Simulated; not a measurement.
## Single-point calculation of RaTe

System: RaTe (4 atoms in the cell).
Method: DFT, PBE, paw_fr, spin-orbit coupling.

The structure was built on a prototype by a generator; it need not be a known phase.

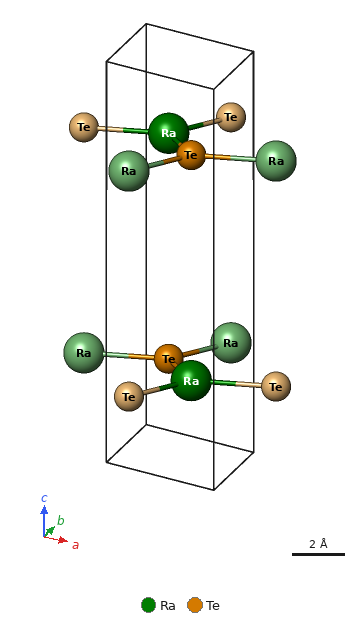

Figure 1. The structure as given in the input (ball-and-stick view of the cell of the calculation, with the vacuum cut short, seen slightly off an axis; neighbours outside the cell are drawn fainter).

**Outcome**

| quantity | value |
| --- | --- |
| outcome | refused by the program |
| space group (tolerance 0.01 Å) | P6₃/mmc (194) |
| hardware | 2 threads of Arm Neoverse V2, 24 GiB of memory available, shared host |

**What went wrong**

Settings chosen away from the usual ones: hamiltonian.pseudopotentials = {"kind": "paw_fr"}, magnetization = {"noncollinear": true, "spin_orbit": true}, scf.occupations.method = "fermi_dirac", scf.occupations.width = 0.1. The program refused the input: “memory limit exceeded: the `cold-start seed` phase needs 3.42 GiB against the run's memory maximum of 3.00 GiB; largest carriers: ion tables 2.38 GiB, wavefunctions 0.66 GiB, unmodelled-tail allowance 0.30 GiB, plane-wave basis 0.04 GiB, trial-orbital tables 0.02 GiB …”

**Input**
```yaml
crystal:
  lattice:
    - [5.867957813377, 0.0, 0.0]
    - [-2.933978906689, 5.08180053472, 0.0]
    - [0.0, 0.0, 17.9940439875]
  atoms:
    - { symbol: Ra, position: [0.3333333333333, 0.6666666666667, 0.25] }
    - { symbol: Ra, position: [0.6666666666667, 0.3333333333333, 0.75] }
    - { symbol: Te, position: [0.3333333333333, 0.6666666666667, 0.75] }
    - { symbol: Te, position: [0.6666666666667, 0.3333333333333, 0.25] }
basis:
  ecutwfc: 600
  ecutrho_ratio: 5
kpoints:
  mp_grid: { grid: [6, 6, 2] }
hamiltonian:
  xc: pbe
  pseudopotentials: { kind: paw_fr }
scf:
  occupations: { method: fermi_dirac, width: 0.1 }
output:
  forces: true
  stress: true
magnetization:
  noncollinear: true
  spin_orbit: true
```

Command:
```bash
dft run input.yaml --threads 2 --pin off --max-ram 3072MiB --backend cpu --events-out ev --progress --plain --runs-dir out
```

**What the program printed**
```
Engine: dft, aarch64-unknown-linux-gnu
Pseudopotentials: kind: paw_fr
Pseudopotential: Ra, paw, valence charge 20, recommended cutoff 540 eV (normal), Ra.paw
Pseudopotential: Te, paw_fr, valence charge 16, recommended cutoff 420 eV (normal), Te.paw#standard-fr
Functional definition: PBE
  parameter kappa = 0.804
  parameter beta = 0.06672455060314922
  exchange = pbe_x(kappa = kappa, mu = beta*pi^2/3)
  correlation = pbe_c(beta = beta)
non-collinear run that drives no moment, with spin-orbit: no starting moment large enough to seed its density (crystal.atoms[].spin), no starting occupations that ask for one, no magnetisation constraint and no magnetic field, so the semilocal B_xc is pinned to zero
Error: memory limit exceeded: the `cold-start seed` phase needs 3.42 GiB against the run's memory maximum of 3.00 GiB; largest carriers: ion tables 2.38 GiB, wavefunctions 0.66 GiB, unmodelled-tail allowance 0.30 GiB, plane-wave basis 0.04 GiB, trial-orbital tables 0.02 GiB; this run sums exchange and correlation above basis.xc_grid: 1 (its plan line states the level, which a resume's fixed deck keeps): xc box scratch, where this phase holds it, is freed by typing basis.xc_grid: 1 where that is served, the dense box, on which forces and the stress change with where the atoms sit on the grid; above 1 it holds sets of fields, each of the dense FFT grid's size, one where xc_sum_sets_ram_shed is told, and more where that grid is small for the threads, which a lower --threads can ease, or where more sets divide its points along the first axis more evenly among the threads; basis.xc_grid: 2 can take less where it holds more than four sets; beside a kernel that the sum folds it holds no such fields, which stand under nonlocal-correlation fold; on files that bring a core charge a lower level frees more under converged xc re-evaluation or converged xc re-evaluation excess, where this phase holds it, and far more under ion tables or, behind the SCF, source scf tables, which hold that charge on the exchange–correlation grid, the cube of the level in points for each point of the dense grid (where the key is left out runs that use forces, runs that use the stress, dielectric runs by a finite field, finite-displacement phonons, runs of phonons.displacement_patterns under a GGA or a meta-GGA, phonons by method: dfpt, dielectric runs by the response, runs on support functions, runs on PAW files under a meta-GGA or a hybrid on one, runs at kind: all_electron or under a hybrid on a GGA, runs under a text's formulas of a gradient, and runs on PAW files that evaluate rPW86 or Becke's exchange or LYP's correlation can take a finer level, which can go by the root key accuracy; a number is taken as typed; a frozen pass over a finer state takes that state's level too); a lower level also moves a phonon response's frequencies, a U that a linear-response series measures and a field's Born charges, by the response (dielectric, § Limitations, in the input reference) or by a finite field; with basis.ecutrho_ratio left out a phonons.method: dfpt run under a GGA can take a denser grid at level 1, and more memory; under checkpoint.post_process_only, output.atomic_orbital_hamiltonian's pass stands at its saved state's level: that level is lowered only in the run that saves the state, and a lower --threads takes less chiefly on a dense grid that is small for the threads; a later phase of this entry needs more than this one; a spill directory would not be enough: with 14 of 14 wavefunction blocks spilled the largest phase would still need 3.88 GiB
with nothing else changed it takes a maximum of at least 3.43 GiB, with nothing to spare, and 3.77 GiB leaves up to a tenth: --max-ram 3.77GiB where that set the maximum, else more of the term that did, and with no share typed, where 3.77 GiB is over 0.88 of the host's memory or its container's limit, a share of 0.88 or more that holds the maximum too (--max-ram-frac F), where one does; The budget is ten elevenths of this run's memory maximum, which was set by `override`, `--max-ram`. Only more of that lifts it, as far as the next of its terms, where there is one: `probe`, the memory found free on the host or within its container's limit (plus what this process already holds); `hard-limit-fraction`, `--max-ram-frac`'s share of the host's memory or its container's limit, at most the whole. Or run on fewer --threads (every phase holds memory for each worker), or reduce the deck (k-points, bands, cutoff, basis.xc_grid; a resume cannot: its deck is fixed); --dry-run prints the memory plan (there is none under scf.eigensolver.kind: dense, nor of a phonons: deck that is refused for the q-mesh of its integrals; under relax.cell it leaves out what runs after the relaxation; the manual's page Python interface lists what else it leaves out, under The engine at run.memory_plan())
```

Time and hardware: the run behind this (4 atoms in its input) lasted 0.51 s of wall time on 2 threads of Arm Neoverse V2. The machine was shared, and the program was a development build.
